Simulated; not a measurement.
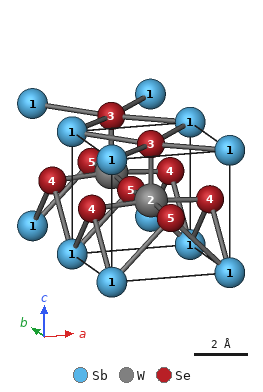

Starting structure of crystalline SbWSe3 (built on the tetragonal perovskite type) (coarse preliminary run). Style: ball-and-stick. Shown: the cell of the calculation, repeated 1 × 2 × 1 with one cell outlined, slightly off an axis.

Case: tetragonal perovskite type (P4mm, No. 99).

These are results of an electronic-structure code, DFT PBE, scalar-relativistic, plane waves, PAW, not measurements.

Input
```yaml
crystal:
  lattice:
    - [4.6993419216, 0.0, 0.0]
    - [0.0, 4.6993419216, 0.0]
    - [0.0, 0.0, 4.7582309181]
  atoms:
    - { symbol: Sb, position: [0.0, 0.0, 0.0] }
    - { symbol: W, position: [0.5, 0.5, 0.515] }
    - { symbol: Se, position: [0.5, 0.5, 0.975] }
    - { symbol: Se, position: [0.0, 0.5, 0.485] }
    - { symbol: Se, position: [0.5, 0.0, 0.485] }
basis:
  ecutwfc: 420
kpoints:
  mp_grid: { grid: [4, 4, 4] }
hamiltonian:
  xc: pbe
scf:
  occupations: { method: gaussian, width: 0.1 }
  lower_state_search: "off"
output:
  forces: true
  stress: true
  eigenvalues: true
relax:
  adjacent_minimum: "off"
  f_tol: 0.04
  max_steps: 70
  cell: { stress_tol: 0.4 }
```

Launched with:
```bash
dft run input.yaml --threads 1 --pin off --max-ram 2560MiB --backend cpu --events-out ev --progress --plain --runs-dir out
```

### Predict the outcome.

The atom that moves furthest relative to the cell is Sb1 (0.97 Å along +c). Largest moves by element: Sb 0.97 Å, Se 0.45 Å, W 0.22 Å. The volume changes by +32.5 %, with a = b 4.699 → 4.779 Å (+1.7 %), c 4.758 → 6.095 Å (+28.1 %). Some distances before and after: W2–Se3 2.569 → 3.809 Å, Se3–Se4 3.310 → 3.947 Å, Sb1–Se4 3.293 → 2.844 Å, Sb1–Se3 3.325 → 3.662 Å. Near contacts open, among them: W2–Se3 (2.57 → 3.81 Å). Among the angles between lasting bonds that change: Se4–W2–Se4 173.0° → 140.6°, W2–Se4–W2 173.0° → 140.6°, Se3–W2–Se4 93.5° → 109.7°. The space group stays P4mm (No. 99). The energy falls by 2.327 eV per cell of the calculation in 16 accepted moves (19 points after the start). The largest force component goes from 4.4 to 0.0072 eV/Å. The pressure goes from 19.35 to 0.03 GPa. The line search rejected the trial step at point 12 of the run, counted from 0. At 2 points the geometry stayed and the basis and grid were re-selected for the new cell (energy shift of 41.6 meV per cell of the calculation at most each time). Cost: 3.4 min on 1 thread of Arm Neoverse V1, with other jobs on the host, peak memory 0.39 GiB.

Step by step:

```tsv
step	E − E(0), meV/atom	largest force component, eV/Å	pressure, GPa	volume, Å³/atom	note
0	0.00	4.3938	19.35	21.016	
1	-240.34	0.8418	0.29	24.148	
2	-311.24	1.1147	-0.16	24.356	
3	-376.87	1.2870	-0.18	24.627	
4	-410.62	1.0675	1.03	24.882	
5	-418.26	0.3480	1.44	25.649	
6	-426.49	0.4323	0.08	25.670	
7	-429.33	0.2387	-0.19	25.853	
8	-431.84	0.0866	0.10	26.085	
9	-434.30	0.0726	0.37	26.303	
10	-441.16	0.2985	0.64	26.639	
11	-448.46	0.6168	0.80	26.673	
12	-447.75	0.3704	-0.59	26.508	rejected
13	-451.13	0.1011	-0.10	26.687	
14	-451.22	0.0165	0.01	26.672	
15	-459.54	0.0154	0.53	26.672	same geometry, new basis
16	-463.70	0.1503	0.08	27.426	
17	-465.11	0.0525	-0.06	27.776	
18	-465.21	0.0075	0.04	27.841	
19	-465.36	0.0072	0.03	27.841	same geometry, new basis
```

Final geometry:

```
Sb W Se
1.0
     4.77899    0.00000    0.00000
     0.00000    4.77899    0.00000
     0.00000    0.00000    6.09520
Sb W Se
1 1 3
Cartesian
  0.0000 0.0000 0.9660
  2.3895 2.3895 3.3635
  2.3895 2.3895 5.6493
  0.0000 2.3895 2.5077
  2.3895 0.0000 2.5077
```

The end point in the same view:

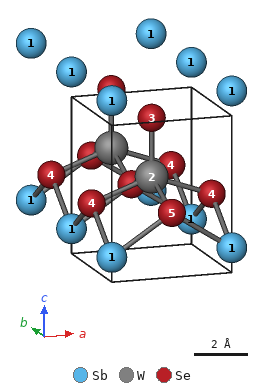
